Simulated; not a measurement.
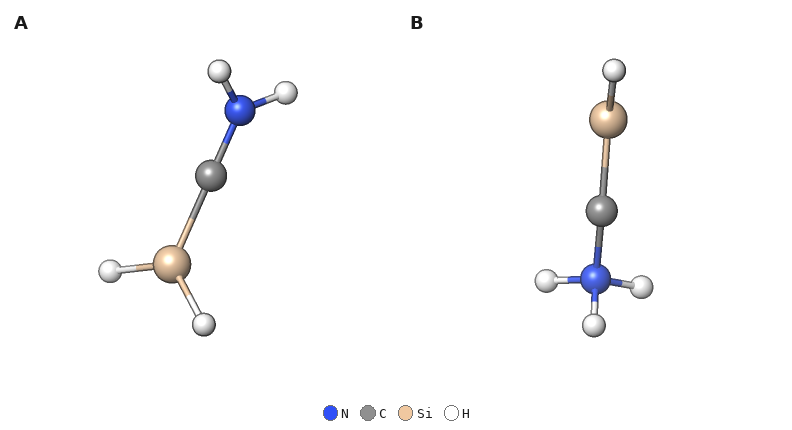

2 stationary structures of one formula. The species has charge +1 and is a spin singlet. Geometries: PBE0-D4/def2-TZVP. Electronic energies: r2SCAN-D4/def2-TZVPP, without zero-point energy. No frequency run is at hand to confirm each as a minimum. Each is one conformer, not always the lowest.

> Which structure is the most stable?

A is lowest (C2v); B lies 1.634 eV above it (Cs).

Give E(B) − E(A) in eV at these levels too: RHF-CCSD(T) (frozen core)/def2-TZVPP; ωB97M-V/def2-TZVPP; PBE0-D4/def2-TZVP; B3LYP-D4/def2-TZVPP; PBE-D4/def2-TZVPP; PBE0-D4/def2-TZVPP; r2SCAN-D4/def2-TZVPP.

```csv
level,E(B) − E(A) (eV)
RHF-CCSD(T) (frozen core)/def2-TZVPP,+1.442
ωB97M-V/def2-TZVPP,+1.756
PBE0-D4/def2-TZVP,+1.682
B3LYP-D4/def2-TZVPP,+1.738
PBE-D4/def2-TZVPP,+1.532
PBE0-D4/def2-TZVPP,+1.658
r2SCAN-D4/def2-TZVPP,+1.634
```

Run times: 14 timed runs behind this (inputs of 7 atoms) took 1.4 to 76 s of wall time each (median 11 s), on 2 threads of Arm Neoverse V1 or Intel Xeon at 2.5 GHz. The hosts were shared, and the program was a development build.
